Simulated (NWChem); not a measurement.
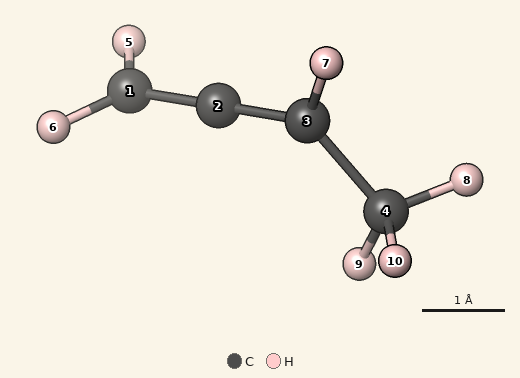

Fig. 1: The structure (ball-and-stick view, seen at a tilt; atoms are numbered from 1 in the order of the input).

**C4H6: single-point calculation (part 1 of 2)**

The run: single-point calculation of C4H6, multiplicity 3. Method and program: r2SCAN/cc-pVDZ, UKS (NWChem 7.3.0).

The run did not end well. The geometry is that of the parent species in another charge or spin state. The geometry comes from this level: PBE0-D4/def2-TZVP.

Input file:
```
start c4h6
memory stack 880 mb heap 220 mb global 1100 mb

geometry units angstrom noautosym nocenter noautoz
  C     -1.028170     1.640200    -0.807680
  C     -0.215030     0.655980    -0.558970
  C      0.595630    -0.329840    -0.305630
  C      0.514080    -1.216670     0.898340
  H     -1.938560     1.489100    -1.379480
  H     -0.821990     2.645600    -0.453790
  H      1.393720    -0.527930    -1.019220
  H      0.380720    -2.261210     0.601840
  H     -0.317990    -0.932190     1.542300
  H      1.437620    -1.163020     1.482300
end

basis spherical bse
  C library cc-pVDZ
  H library cc-pVDZ
end

dft
  xc r2scan
  mult 3
  grid xfine
  convergence energy 1e-08
  iterations 100
  mulliken
end

task dft energy
```

Machine: 1 thread of Intel Xeon (Granite Rapids), 64 GiB of memory available, shared host.

Run as:
```bash
nwchem c4h6.nw > c4h6.out
```

The program's output:
```
Northwest Computational Chemistry Package (NWChem) 7.3.0
             --------------------------------------------------------

           Job information
           ---------------

    nwchem branch   = 7.3.0
    use scalapack   = T
    input           = c4h6.nw
    prefix          = c4h6.
    data base       = ./c4h6.db
    status          = startup
    nproc           =        1

           Memory information
           ------------------

    heap     =     28835840 doubles =      220.0 Mbytes
    stack    =    115343357 doubles =      880.0 Mbytes
    global   =    144179200 doubles =     1100.0 Mbytes (distinct from heap & stack)
    total    =    288358397 doubles =     2200.0 Mbytes
    verify   = yes
    hardfail = no

           Directory information
           ---------------------

  0 permanent = .
  0 scratch   = .

                                NWChem Input Module
                                -------------------

 Scaling coordinates for geometry "geometry" by  1.889725989
 (inverse scale =  0.529177249)

                             Geometry "geometry" -> ""
                             -------------------------

 Output coordinates in angstroms (scale by  1.889725989 to convert to a.u.)

  No.       Tag          Charge          X              Y              Z
 ---- ---------------- ---------- -------------- -------------- --------------
    1 C                    6.0000    -1.02817000     1.64020000    -0.80768000
    2 C                    6.0000    -0.21503000     0.65598000    -0.55897000
    3 C                    6.0000     0.59563000    -0.32984000    -0.30563000
    4 C                    6.0000     0.51408000    -1.21667000     0.89834000
    5 H                    1.0000    -1.93856000     1.48910000    -1.37948000
    6 H                    1.0000    -0.82199000     2.64560000    -0.45379000
    7 H                    1.0000     1.39372000    -0.52793000    -1.01922000
    8 H                    1.0000     0.38072000    -2.26121000     0.60184000
    9 H                    1.0000    -0.31799000    -0.93219000     1.54230000
   10 H                    1.0000     1.43762000    -1.16302000     1.48230000

      Atomic Mass
      -----------

      C                 12.000000
      H                  1.007825

 Effective nuclear repulsion energy (a.u.)     102.7731628956

            Nuclear Dipole moment (a.u.)
            ----------------------------
        X                 Y               Z
 ---------------- ---------------- ----------------
    -1.2612409193     7.0833922038    -7.3126537607

            XYZ format geometry
            -------------------
    10
 geometry
 C                    -1.02817000     1.64020000    -0.80768000
 C                    -0.21503000     0.65598000    -0.55897000
 C                     0.59563000    -0.32984000    -0.30563000
 C                     0.51408000    -1.21667000     0.89834000
 H                    -1.93856000     1.48910000    -1.37948000
 H                    -0.82199000     2.64560000    -0.45379000
 H                     1.39372000    -0.52793000    -1.01922000
 H                     0.38072000    -2.26121000     0.60184000
 H                    -0.31799000    -0.93219000     1.54230000
 H                     1.43762000    -1.16302000     1.48230000

 ==============================================================================
                                internuclear distances
 ------------------------------------------------------------------------------
       center one      |      center two      | atomic units |  angstroms
 ------------------------------------------------------------------------------
    2 C                |   1 C                |     2.45791  |     1.30067
    3 C                |   2 C                |     2.45896  |     1.30123
    4 C                |   3 C                |     2.82996  |     1.49755
    5 H                |   1 C                |     2.05155  |     1.08563
    6 H                |   1 C                |     2.05153  |     1.08562
    7 H                |   3 C                |     2.05746  |     1.08876
    8 H                |   4 C                |     2.06730  |     1.09397
    9 H                |   4 C                |     2.05967  |     1.08993
   10 H                |   4 C                |     2.06734  |     1.09399
 ------------------------------------------------------------------------------
                         number of included internuclear distances:          9
 ==============================================================================

 ==============================================================================
                                 internuclear angles
 ------------------------------------------------------------------------------
        center 1       |       center 2       |       center 3       |  degrees
 ------------------------------------------------------------------------------
    2 C                |   1 C                |   5 H                |   121.31
    2 C                |   1 C                |   6 H                |   121.31
    5 H                |   1 C                |   6 H                |   117.38
    1 C                |   2 C                |   3 C                |   179.76
    2 C                |   3 C                |   4 C                |   124.84
    2 C                |   3 C                |   7 H                |   117.83
    4 C                |   3 C                |   7 H                |   117.33
    3 C                |   4 C                |   8 H                |   110.74
    3 C                |   4 C                |   9 H                |   111.22
    3 C                |   4 C                |  10 H                |   110.74
    8 H                |   4 C                |   9 H                |   108.44
    8 H                |   4 C                |  10 H                |   107.12
    9 H                |   4 C                |  10 H                |   108.44
 ------------------------------------------------------------------------------
                            number of included internuclear angles:         13
 ==============================================================================

                      Basis "ao basis" -> "" (spherical)
                      -----
  [basis functions not shown]

 Summary of "ao basis" -> "" (spherical)
 ------------------------------------------------------------------------------
       Tag                 Description            Shells   Functions and Types
 ---------------- ------------------------------  ------  ---------------------
 C                          cc-pVDZ                  6       14   3s2p1d
 H                          cc-pVDZ                  3        5   2s1p

                                 NWChem DFT Module
                                 -----------------

 Summary of "ao basis" -> "ao basis" (spherical)
 ------------------------------------------------------------------------------
       Tag                 Description            Shells   Functions and Types
 ---------------- ------------------------------  ------  ---------------------
 C                          cc-pVDZ                  6       14   3s2p1d
 H                          cc-pVDZ                  3        5   2s1p

  Caching 1-el integrals
  itol2e modified to match energy
  convergence criterion.
  tol_rho modified to match energy
  convergence criterion.

            General Information
            -------------------
          SCF calculation type: DFT
          Wavefunction type:  spin polarized.
          No. of atoms     :    10
          No. of electrons :    30
           Alpha electrons :    16
            Beta electrons :    14
          Charge           :     0
          Spin multiplicity:     3
          Use of symmetry is: off; symmetry adaption is: off
          Maximum number of iterations: 100
          AO basis - number of functions:    86
                     number of shells:    42
          Convergence on energy requested:  1.00D-08
          Convergence on density requested:  1.00D-05
          Convergence on gradient requested:  5.00D-04

              XC Information
              --------------
                      r^2SCAN Method XC Functional
               r^2SCAN metaGGA Exchange Functional  1.000
                     r^2SCAN Correlation Potential  1.000

             Grid Information
             ----------------
          Grid used for XC integration:  xfine
          Radial quadrature: Mura-Knowles
          Angular quadrature: Lebedev.
          Tag              B.-S. Rad. Rad. Pts. Rad. Cut. Ang. Pts.
          ---              ---------- --------- --------- ---------
          C                   0.70      100          12.0      1454
          H                   0.35      100          13.0      1202
          Grid pruning is: on
          Number of quadrature shells:  1000
          Spatial weights used:  Erf1

          Convergence Information
          -----------------------
          Convergence aids based upon iterative change in
          total energy or number of iterations.
          Levelshifting, if invoked, occurs when the
          HOMO/LUMO gap drops below (HL_TOL):  1.00D-02
          DIIS, if invoked, will attempt to extrapolate
          using up to (NFOCK): 10 stored Fock matrices.

                    Damping( 0%)  Levelshifting(0.5)       DIIS
                  --------------- ------------------- ---------------
          dE  on:    start            ASAP                start
          dE off:    2 iters        100 iters           100 iters

      Screening Tolerance Information
      -------------------------------
          Density screening/tol_rho:  1.00D-11
          AO Gaussian exp screening on grid/accAOfunc:  18
          CD Gaussian exp screening on grid/accCDfunc:  20
          XC Gaussian exp screening on grid/accXCfunc:  20
          Schwarz screening/accCoul:  1.00D-09

      Superposition of Atomic Density Guess
      -------------------------------------

 Sum of atomic energies:        -153.66025844

      Non-variational initial energy
      ------------------------------

 Total energy =    -156.235127
 1-e energy   =    -407.405957
 2-e energy   =     148.397667
 HOMO         =      -0.284407
 LUMO         =       0.016959

   Time after variat. SCF:      0.3

     ---------------------------------------------
      Total Density - Mulliken Population Analysis
     ---------------------------------------------
```

Timing: the NWChem run behind this (10 atoms in its input) was stopped at its time limit after 9.4 min of wall time on one thread of Intel Xeon 6975P-C (Granite Rapids). The machine was shared with other jobs, which can slow a run.
